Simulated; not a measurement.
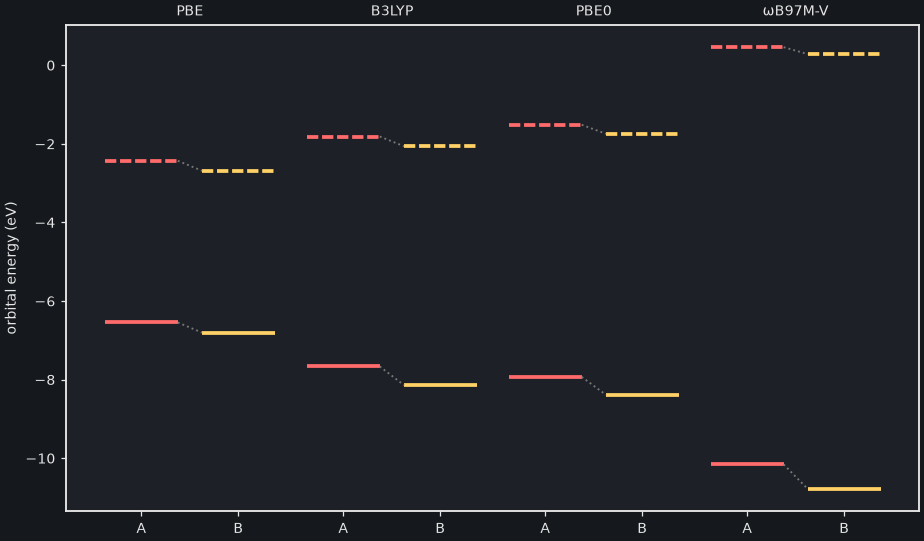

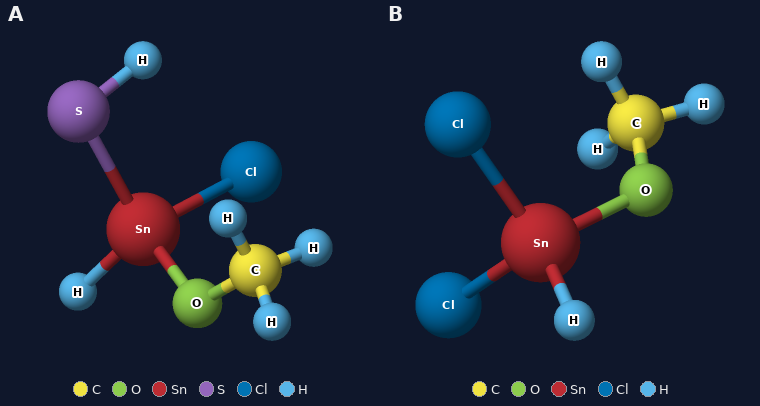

One change: A, CH₅ClOSSn (SMILES C[O][Sn@@H]([SH])[Cl]), becomes B, CH₄Cl₂OSn (SMILES C[O][SnH]([Cl])[Cl]). SH on Sn is replaced by Cl. HOMO (solid) and LUMO (dashed) computed in def2-TZVPP at PBE0-D4/def2-TZVP geometries, both minima by their frequencies, gas phase. Empty levels above zero depend strongly on the basis.

Q: What does the change do to HOMO and LUMO?

A: PBE: the HOMO falls by 0.26 eV, the LUMO falls by 0.26 eV, and the separation goes from 4.11 to 4.12 eV. B3LYP: the HOMO falls by 0.47 eV, the LUMO falls by 0.25 eV, and the separation goes from 5.85 to 6.08 eV. PBE0: the HOMO falls by 0.46 eV, the LUMO falls by 0.23 eV, and the separation goes from 6.42 to 6.64 eV. ωB97M-V: the HOMO falls by 0.63 eV, the LUMO falls by 0.18 eV, and the separation goes from 10.62 to 11.07 eV.

Q: Do the functionals agree on the effect?

A: They agree on the direction for both levels; the HOMO shift lies between −0.63 and −0.26 eV and the LUMO shift between −0.26 and −0.18 eV, while the separations themselves differ by up to 7.0 eV between functionals.

Known limits of this run: core potentials past krypton; spin-orbit coupling is left out, and with Sn it can shift these values; one conformer of each flexible molecule.
